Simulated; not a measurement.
**ClFOSi$_{2}$: density, localisation and related maps**

```xyz
5

Cl    1.2031   -1.7547   -1.1174
F     0.2573    1.4836    2.0283
O    -0.3701    0.5497   -0.2459
Si   -1.0307    0.8176    1.2672
Si    0.4201    0.1419   -1.6563
```

Geometry: B3LYP-D3(BJ)/def2-SVP.

All numbers below come from an electronic-structure code, isolated molecule in a Gaussian basis; Kohn-Sham density functional theory, functional PBE0.

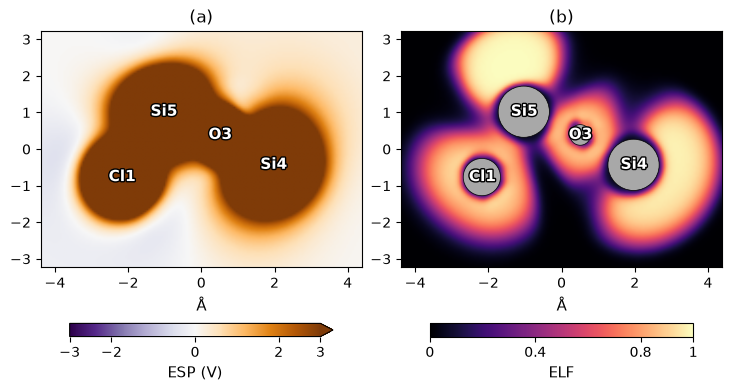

Figure 1. (a) electrostatic potential; (b) electron localisation function on the plane of atoms Cl1, Si5 and O3. Grey discs cover the atomic cores in the ELF map.

Interpret the plot.

Answer. The section cuts through Cl, O and Si sites. Si–O (1.67 Å): the ELF peaks at about 0.85 between the atoms, as expected for a shared but strongly polarised pair. Si–Cl (2.12 Å): the ELF peaks at about 0.85 between the atoms; a shared but strongly polarised pair. The ELF also peaks beside Cl1, Si4, O3 and Si5, away from the bonds: lone-pair regions. In this plane, outside the dense part of the molecule, the potential is most negative (−0.4 V) near Cl1.

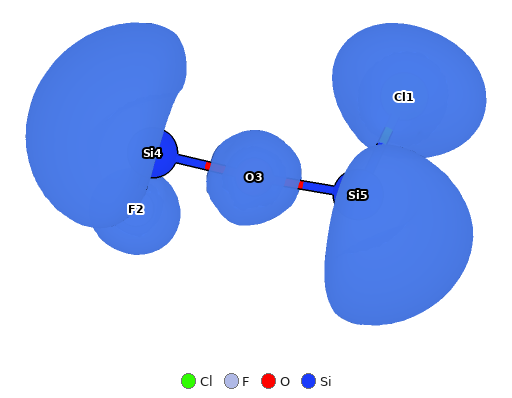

Figure 2. Isosurface of the electron localisation function at 0.8 (blue), seen at an oblique angle. Core shells and regions of very low density are left out.

What do the ELF domains correspond to?

Answer. The ELF exceeds this value in one region on Cl in which the atom's valence shell and bonds are merged, two lobes on Si, pointing away from the bonds (lone pairs), one region wrapped around F (its lone pairs, merged into a ring or cap) and one region wrapped around O (its lone pairs, merged into a ring or cap). Profiles from the grid: Si–F (1.64 Å): the ELF peaks at about 0.85 in the valence shell of F, 0.6 Å from its nucleus, and is about 0.55 at the midpoint.

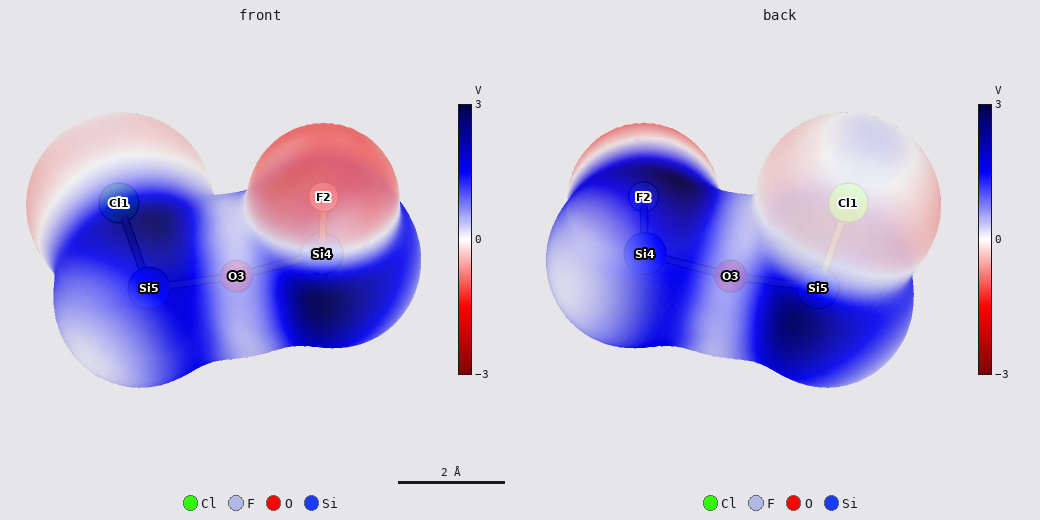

Figure 3. The electrostatic potential painted on the density surface at 0.004 e/bohr³, seen from the front and from behind; red is negative and blue positive.

Which sites attract a positive test charge, and which a negative one?

Answer. A positive charge is drawn to the negative regions and a negative charge to the positive ones. The most negative region (about −0.9 V) lies over F2, the most positive (about +2.9 V) over Si4 and Si5.

What dipole moment does the calculation give?

Answer. Its dipole moment is 1.55 D.

The run behind this (5 atoms in its input) took 29 s of wall time on one thread of AMD EPYC (Zen 3). Launch command: `dft run input.yaml --threads 1 --pin off --max-ram 2610MiB --events-out events.jsonl --progress --plain --runs-dir runs`. The host was shared, so the time is rough. The program was a development build.
